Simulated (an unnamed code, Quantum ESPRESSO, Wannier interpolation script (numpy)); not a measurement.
## Berry curvature and Hall response of free-standing triangular Pt monolayer, spacing 3.069 A

Aim: the intrinsic anomalous Hall and Nernst conductivities of free-standing triangular Pt monolayer, spacing 3.069 A, and how far they are converged.

Main program and level: unnamed code; PBE, plane waves, spinors with spin–orbit coupling; Wannier interpolation.

## (1) The starting structure

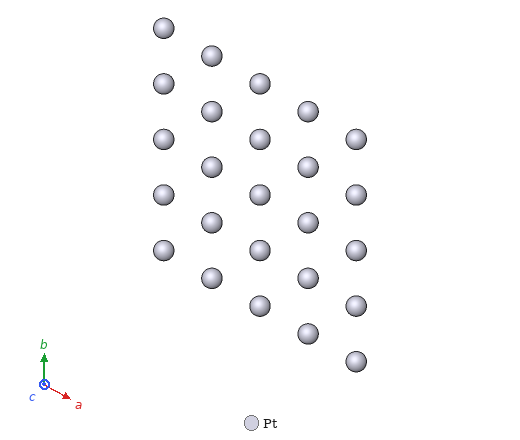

Start, viewed from above; platinum light grey. 4×4×1 cells are drawn. Some periodic images of atoms are drawn too.

The cell holds 1 atom: 1 Pt. Its edges and angles: a = 3.069 Å, b = 3.069 Å, c = 14.000 Å, α = 90.0°, β = 90.0°, γ = 120.0°. model lattice. Vacuum lies along c.

 

## (2) SCF on spinors

Without spin–orbit coupling the anomalous Hall conductivity of a collinear magnet vanishes, so the run uses two-component states. It also sets the energy scale for the windows of the Wannier step. With the coupling on, the direction of the moments lowers the symmetry and decides which components may be finite. A path through the zone is solved too, as a test for the model.

Starting order: parallel moments, majority spin along (0.00, 0.00, 1.00).

File input.yaml:

```yaml
crystal:
  lattice:
    - [3.069, 0.0, 0.0]
    - [-1.5345, 2.657832, 0.0]
    - [0.0, 0.0, 14.0]
  atoms:
    - { symbol: Pt, position: [0.0, 0.0, 0.5], spin: 0.6, spin_axis: [0.0, 0.0, 1.0] }
kpoints:
  mp_grid: { grid: [12, 12, 1] }
  band_path:
    path:
      - [0.0, 0.0, 0.0]
      - [0.4999999975, 3.4e-09, 0.0]
      - [0.3333333317, 0.3333333384, 0.0]
      - [0.0, 0.0, 0.0]
    npoints: 15
scf:
  occupations: { method: fermi_dirac, width: 0.05 }
  n_extra_bands: 10
  max_iter: 120
hamiltonian:
  xc: pbe
  pseudopotentials: { kind: nc_fr }
magnetization:
  noncollinear: true
  spin_orbit: true
basis:
  ecutwfc: 910.0
output:
  write_bands: true
  eigenvalues: true
checkpoint:
  write: ck
```

Launch:

```console
dft run input.yaml --threads 2 --pin off --max-ram 6144MiB --backend cpu --events-out ev --progress --plain --runs-dir out
```

Numbers of over 12 decimals in the logs are rounded to 6 here.

The program printed:

```text
Warning: basis.ecutwfc = 910 eV is below the records' recommended 1142.878222 eV, and the density's cutoff is lower with it unless basis.ecutrho_ratio is high enough to keep the records' density cutoff: compare with a run at a higher cutoff
scf.n_extra_bands = 10 over 18 filled bands (N_el = 18.0): the run solves 28 bands
Engine: dft, aarch64-unknown-linux-gnu
Pseudopotentials: kind: nc_fr
Pseudopotential: Pt, nc_fr, valence charge 18, recommended cutoff 1142.878222 eV (normal), Pt.nc_fr.paw (PseudoDojo's, or run here from an input of PseudoDojo's: the run reads no file of this project's for it)
Functional definition: PBE
  parameter kappa = 0.804
  parameter beta = 0.066725
  exchange = pbe_x(kappa = kappa, mu = beta*pi^2/3)
  correlation = pbe_c(beta = beta)
Crystal: 1 atoms, lattice volume = 114.196 Å³
Basis set: ecut = 910 eV, 7131 PW (Γ)
Bands: 28, of which v1, the nominal top of the filled ones, is band 18 counted from 1 (17 counted from 0)
Symmetry: 12 space group operations + 12 with time reversal
Magnetic group: BNS 191.240 (UNI 1470), of the structure as read, at distance tolerance 4.9e-5 Å
k-points: 19 of 144 (time reversal used)
Projection manifold: j_resolved (fully-relativistic pseudo-atomic orbitals)
Non-local potential: Pt, projectors of the file, l = 0: 2, l = 1: 4, l = 2: 4, l = 3: 4
Initial density: superposition of atomic densities (neutral atoms: chi_scale 0, normalization atom)
Starting moments: Σ|m| = 0.6 μB on 1 of 1 site
Initial wavefunctions: pseudopotential atomic-orbital guess
Functional: x = pbe(κ = 0.804, μ = 0.219515), c = pbe(β = 0.066725)
SCF iter   1: F=—  HF=-3557.829932 eV  |F-HF|=—  |Δ(HF+E_count)|=         —  Δρ=3.23e-2  dr2=1.18e0  dr2_m=7.07e-2  ethr=3.10e-3  |M|=3.25e-1 ∫|m|=3.53e-1 μB  |m|>n=1.4e-1 m-floor=1.4e-1 τ_xc=0.0e0 mc-row=1.4e-1  β_m=0.30  ⟨swp⟩=8.2  Hψ=3271  notcnv=0  defer=5
preconditioner: auto → none  [metal: Δε(μ)=0.071 eV  Ē_g=7.539 eV  σ=0.050 eV  W_gap=0.34  n_scr=8 (ndim 8)  ℏωp=11.0 eV  f_vac=0.703  D(μ)=1.93/eV (n_scr^D=6)  sad-step TF]
SCF iter   2: F=—  HF=-3557.608830 eV  |F-HF|=—  |Δ(HF+E_count)|=   2.21e-1  Δρ=1.67e-2  dr2=3.07e-1  dr2_m=3.16e-2  ethr=3.10e-3  |M|=3.58e-1 ∫|m|=3.85e-1 μB  |m|>n=2.1e-1 m-floor=2.1e-1 τ_xc=1.3e-3 mc-row=2.1e-1  β_m=0.30  ⟨swp⟩=2.5  Hψ=926  notcnv=0  defer=38
SCF iter   3: F=—  HF=-3557.548186 eV  |F-HF|=—  |Δ(HF+E_count)|=   6.06e-2  Δρ=7.50e-3  dr2=1.00e-2  dr2_m=1.58e-2  ethr=1.71e-3  |M|=3.64e-1 ∫|m|=3.93e-1 μB  |m|>n=3.3e-1 m-floor=3.3e-1 τ_xc=2.2e-3 mc-row=3.3e-1 uncertified=156  β_m=0.30  ⟨swp⟩=2.1  Hψ=723  notcnv=0  defer=56
SCF iter   4: F=—  HF=-3557.551443 eV  |F-HF|=—  |Δ(HF+E_count)|=   3.26e-3  Δρ=5.67e-3  dr2=3.39e-3  dr2_m=9.37e-3  ethr=5.57e-5  |M|=3.59e-1 ∫|m|=3.96e-1 μB  |m|>n=1.7e-1 m-floor=1.8e-1 τ_xc=3.0e-3 mc-row=1.8e-1 uncertified=486  β_m=0.30  ⟨swp⟩=2.0  Hψ=877  notcnv=0  defer=76
SCF iter   5: F=—  HF=-3557.552918 eV  |F-HF|=—  |Δ(HF+E_count)|=   1.48e-3  Δρ=4.33e-3  dr2=6.21e-5  dr2_m=5.69e-3  ethr=1.88e-5  |M|=3.55e-1 ∫|m|=4.00e-1 μB  |m|>n=4.1e-2 m-floor=5.4e-2 τ_xc=3.6e-3 mc-row=5.4e-2 uncertified=9818  β_m=0.30  ⟨swp⟩=2.5  Hψ=664  notcnv=0  defer=76
SCF iter   6: F=—  HF=-3557.554285 eV  |F-HF|=—  |Δ(HF+E_count)|=   1.37e-3  Δρ=3.35e-3  dr2=1.34e-5  dr2_m=3.58e-3  ethr=3.45e-7  |M|=3.53e-1 ∫|m|=4.05e-1 μB  |m|>n=1.0e-3 m-floor=2.4e-3 τ_xc=4.1e-3 mc-row=2.4e-3 uncertified=25140  β_m=0.30  ⟨swp⟩=2.1  Hψ=872  notcnv=0  defer=76
SCF iter   7: F=—  HF=-3557.555073 eV  |F-HF|=—  |Δ(HF+E_count)|=   7.87e-4  Δρ=2.61e-3  dr2=1.41e-5  dr2_m=2.30e-3  ethr=7.42e-8  |M|=3.51e-1 ∫|m|=4.10e-1 μB  |m|>n=1.8e-4 m-floor=3.0e-4 τ_xc=4.6e-3 mc-row=3.0e-4 uncertified=18740  β_m=0.30  ⟨swp⟩=3.2  Hψ=1162  notcnv=0  defer=76
Mixer restart at iter 7: flushing history
spin-set hold released at iteration 7 (site moments contracting): the magnetisation degrees of freedom join the quasi-Newton model from the next iteration; the mixer history was flushed
SCF iter   8: F=—  HF=-3557.555636 eV  |F-HF|=—  |Δ(HF+E_count)|=   5.63e-4  Δρ=2.06e-3  dr2=7.88e-6  dr2_m=1.52e-3  ethr=7.42e-8  |M|=3.51e-1 ∫|m|=4.15e-1 μB  |m|>n=2.7e-5 m-floor=2.7e-5 τ_xc=5.1e-3 mc-row=2.7e-5 uncertified=15658  β_m=0.54  ⟨swp⟩=2.0  Hψ=820  notcnv=0  defer=76
SCF iter   9: F=—  HF=-3557.556949 eV  |F-HF|=—  |Δ(HF+E_count)|=   1.31e-3  Δρ=6.43e-4  dr2=8.93e-5  dr2_m=1.91e-4  ethr=4.38e-8  |M|=3.50e-1 ∫|m|=4.37e-1 μB  |m|>n=0.0e0 m-floor=0.0e0 τ_xc=6.9e-3 mc-row=0.0e0  β_m=0.78  ⟨swp⟩=4.6  Hψ=1406  notcnv=0  defer=76
SCF iter  10: F=—  HF=-3557.557204 eV  |F-HF|=—  |Δ(HF+E_count)|=   2.55e-4  Δρ=4.51e-4  dr2=2.73e-4  dr2_m=2.89e-5  ethr=4.38e-8  |M|=3.54e-1 ∫|m|=4.49e-1 μB  |m|>n=0.0e0 m-floor=0.0e0 τ_xc=7.9e-3 mc-row=0.0e0 uncertified=204  β_m=0.66  ⟨swp⟩=3.1  Hψ=1262  notcnv=0  defer=76
SCF iter  11: F=—  HF=-3557.557156 eV  |F-HF|=—  |Δ(HF+E_count)|=   4.78e-5  Δρ=1.61e-4  dr2=2.01e-7  dr2_m=7.49e-6  ethr=4.38e-8  |M|=3.57e-1 ∫|m|=4.54e-1 μB  |m|>n=0.0e0 m-floor=0.0e0 τ_xc=8.3e-3 mc-row=0.0e0 uncertified=54  β_m=0.83  ⟨swp⟩=3.5  Hψ=1153  notcnv=0  defer=76
SCF iter  12: F=—  HF=-3557.557164 eV  |F-HF|=—  |Δ(HF+E_count)|=   8.01e-6  Δρ=8.25e-5  dr2=5.26e-7  dr2_m=1.81e-6  ethr=5.56e-10  |M|=3.59e-1 ∫|m|=4.58e-1 μB  |m|>n=0.0e0 m-floor=0.0e0 τ_xc=8.5e-3 mc-row=0.0e0  β_m=0.91  ⟨swp⟩=12.6  Hψ=3063  notcnv=0
SCF iter  13: F=—  HF=-3557.557167 eV  |F-HF|=—  |Δ(HF+E_count)|=   2.60e-6  Δρ=5.48e-5  dr2=2.35e-6  dr2_m=4.58e-7  ethr=1.12e-9  |M|=3.62e-1 ∫|m|=4.61e-1 μB  |m|>n=0.0e0 m-floor=0.0e0 τ_xc=8.7e-3 mc-row=0.0e0  β_m=0.72  ⟨swp⟩=3.2  Hψ=1124  notcnv=0
SCF iter  14: F=—  HF=-3557.557166 eV  |F-HF|=—  |Δ(HF+E_count)|=   4.67e-7  Δρ=5.18e-6  dr2=2.48e-9  dr2_m=7.53e-9  ethr=5.56e-10  |M|=3.62e-1 ∫|m|=4.61e-1 μB  |m|>n=0.0e0 m-floor=0.0e0 τ_xc=8.6e-3 mc-row=0.0e0  β_m=0.86  ⟨swp⟩=3.1  Hψ=2006  notcnv=0
SCF iter  15: F=—  HF=-3557.557166 eV  |F-HF|=—  |Δ(HF+E_count)|=   1.09e-8  Δρ=9.92e-7  dr2=1.45e-10  dr2_m=5.10e-10  ethr=1.38e-11  |M|=3.62e-1 ∫|m|=4.61e-1 μB  |m|>n=0.0e0 m-floor=0.0e0 τ_xc=8.7e-3 mc-row=0.0e0  β_m=0.93  ⟨swp⟩=5.4  Hψ=1697  notcnv=0
SCF iter  16: F=-3557.557166 eV  HF=-3557.557166 eV  |F-HF|=6.55e-11  |Δ(HF+E_count)|=   1.04e-9  Δρ=3.91e-7  dr2=1.35e-11  dr2_m=8.30e-11  ethr=1.00e-12  |M|=3.62e-1 ∫|m|=4.61e-1 μB  |m|>n=0.0e0 m-floor=0.0e0 τ_xc=8.8e-3 mc-row=0.0e0  ⟨swp⟩=4.5  Hψ=1633  notcnv=0
SCF 1 converged in 16 iterations: F = -3557.557166 eV  dr2 = 1.35e-11
NSCF: frozen V_eff on 46 k-points
SCF converged after 16 iterations
Magnetization: |M| = 0.3624 μB,  M = (-0.0000, -0.0000, +0.3624) μB
Absolute magnetization: 0.4614 μB (∫|m|)
  site 0: m = (-0.0000, +0.0000, +0.3651) μB, |m| = 0.3651 μB  (R = 1.27 Å)
Free energy (F): -3557.557166 eV
Harris-Foulkes:  -3557.557166 eV  (|F-HF|=6.55e-11)
Internal energy: -3557.532810 eV  (E = F + TS)
E sigma→0 (E₀):  -3557.544988 eV
Entropy (-TS):   -0.024356 eV (-24.356 meV/atom)
Fermi energy:    -2.367491 eV
--- Per-component energies (eV) ---
  E_band       = -566.414206
  E_kinetic    = 1013.495267
  E_local      = -8922.449956  (includes V_loc(G=0)·N_el)
  E_nonlocal   = 210.951149
  E_hartree    = 3794.725073
  E_xc         = -644.388597
  E_vxc        = -457.860950  (∫ρ·V_xc dr)
  E_ewald      = 990.134254
  E_smearing   = -0.024356  (= −TS)
  E_closure    = 0.000000  (closes the sum)
  Σ components = -3557.557166   (vs F -3557.557166, Δ=0.00e0)
--- Band table (eV; the first three rows and the last of 19) ---
  k-point 0: bands = [... 14 lower, -3.7599, -3.5468, -2.7527, -2.3789, -2.3777, -2.0029, 0.1677, 0.1803, ... 6 higher]
  k-point 1: bands = [... 14 lower, -3.7313, -3.5189, -2.8290, -2.4824, -2.4800, -2.1132, 0.4743, 0.5033, ... 6 higher]
  k-point 2: bands = [... 14 lower, -3.5770, -3.3773, -3.0141, -2.7543, -2.5869, -2.2272, 1.2209, 1.2633, ... 6 higher]
  k-point 18: bands = [... 14 lower, -3.5665, -3.2721, -2.7045, -2.5933, 1.7630, 1.8942, 3.9315, 4.0252, ... 6 higher]
```

Run time: 66 s. Hardware: 2 threads of Arm Neoverse V1, shared host; peak memory 0.87 GiB.

The column dr2 measures how far the density is from self-consistency, as an energy; F and HF (Harris–Foulkes) agree once it is small.

Read from the output:

```
Fermi energy  : -2.367 eV
magnetization : 0.3624 μB
```

Spin moment about the atom, smooth weight 0.5 Å wide by atom:

```csv
atom,x (μB),y (μB),z (μB),size
Pt1,0.000,0.000,0.306,0.306
```

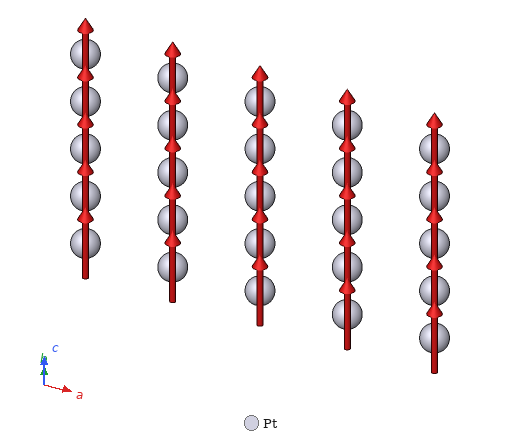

Spin moment about the atom, smooth weight 0.5 Å wide as arrows, the longest 0.306 μB. 4×4×1 cells are drawn. Some periodic images of atoms are drawn too.

The run ends ferromagnetic, in the typed pattern.

The cutoff lies under the one recommended for these potentials, to save time; total energies need not be converged at it.

## (3) Overlaps and projections

Hall sums need up to millions of k-points, far too many to solve directly. Wannier functions carry the Hamiltonian from a coarse mesh to any point. States in the frozen window are kept exactly on the mesh, and the wide outer window gives the s and p orbitals states to project on.

Trial orbitals: Pt 6s, Pt 6p and Pt 5d (18 spinor functions). The windows are counted from the Fermi energy of the run before: outer to 38.0 eV above it, frozen to 3.0 eV.

input.yaml, the sections that differ from step 2:

```yaml
kpoints:
  mp_grid: { grid: [12, 12, 1] }
checkpoint:
  read: ck
  post_process_only: true
output:
  wannier:
    kmesh: [5, 5, 1]
    projections:
      - { species: Pt, l: s, shell: 6 }
      - { species: Pt, l: p, shell: 6 }
      - { species: Pt, l: d, shell: 5 }
    seedname: w
    disentanglement: { window: [-7.41, 35.63], frozen_window: [-7.41, 0.63] }
# crystal, scf, hamiltonian, magnetization, basis: as in step 2
```

The program printed:

```text
[...]
Pt: the file doesn't list 6p, so it is added from the neutral free atom
[...]
Crystal: 1 atoms, lattice volume = 114.196 Å³
Basis set: ecut = 910 eV, 7131 PW (Γ)
Bands: 28, of which v1, the nominal top of the filled ones, is band 18 counted from 1 (17 counted from 0)
Symmetry: 12 space group operations + 12 with time reversal
[...]
k-points: 19 of 144 (time reversal used)
Projection manifold: j_resolved (fully-relativistic pseudo-atomic orbitals)
[...]
Stability of the state it starts from, as read at its close in the noncollinear treatment: not read negative (Ritz values of 1 − χ₀K, real part plus size of imaginary part, from 0.37 to 0.44, by its mixing steps under the symmetry group of the SCF that read it)
Starting moments: Σ|m| = 0.6 μB on 1 of 1 site; this step starts from the density that it was given
[...]
NSCF: frozen V_eff on 19 k-points
SCF 1: post-processed at a frozen density
[...]
the Wannier pass solved 7 of the 25 points of its mesh, and has the states at the others by symmetry: states obtained by the crystal's operations at points that were solved too leave a residual of 2.77e-13 eV (read by the count's bands and the next), within 1.11e-5 eV
[...]
post-processed at a frozen density (a non-self-consistent diagonalisation pass)
Frozen density: held to its close (this run's Kohn–Sham map moves it by 1.004 times the closing residual that it is held to, a close tighter than 2.5e-8 e/Å³ being held as that figure; up to 4 times is held)
Magnetization: |M| = 0.3624 μB,  M = (+0.0000, -0.0000, +0.3624) μB
Absolute magnetization: 0.4614 μB (∫|m|)
  site 0: m = (-0.0000, +0.0000, +0.3651) μB, |m| = 0.3651 μB  (R = 1.27 Å)
Free energy (F): -3557.557166 eV
[...]
Internal energy: -3557.532810 eV  (E = F + TS)
E sigma→0 (E₀):  -3557.544988 eV
Entropy (-TS):   -0.024356 eV (-24.356 meV/atom)
Fermi energy:    -2.367491 eV
[...]
--- Band table (eV; the first three rows and the last of 19) ---
  k-point 0: bands = [... 14 lower, -3.7599, -3.5468, -2.7527, -2.3789, -2.3777, -2.0029, 0.1677, 0.1803, ... 6 higher]
  k-point 1: bands = [... 14 lower, -3.7313, -3.5189, -2.8290, -2.4824, -2.4800, -2.1132, 0.4743, 0.5033, ... 6 higher]
  k-point 2: bands = [... 14 lower, -3.5770, -3.3773, -3.0141, -2.7543, -2.5869, -2.2272, 1.2209, 1.2633, ... 6 higher]
  k-point 18: bands = [... 14 lower, -3.5665, -3.2721, -2.7045, -2.5933, 1.7630, 1.8942, 3.9315, 4.0252, ... 6 higher]
```

It took 4.1 min on 2 threads; peak memory 1.8 GiB.

The run wrote the overlaps, projections and energies for the next step.

(Continued in part 2 of 2.)

[Logs and program files are shortened in this print: banners, set-up blocks, solver, clock and traceback lines can be left out without a mark of their own.]

[Logs are printed without paths, hosts, clocks, repeated set-up lines and the standing remarks that a program may print on its own settings, such as how far it seeks lower states.]

[Hosts, paths, dates, database ids (printed as entryN), source tags and the programs' standing remarks are cut or masked in the printed files.]

[Where a cell is said to come from a database of computed structures, the database is the Materials Project.]

[Lattice constants of own cells that a recipe calls measured were typed without a cited source.]

[This study's Quantum ESPRESSO runs used version 7.5.]
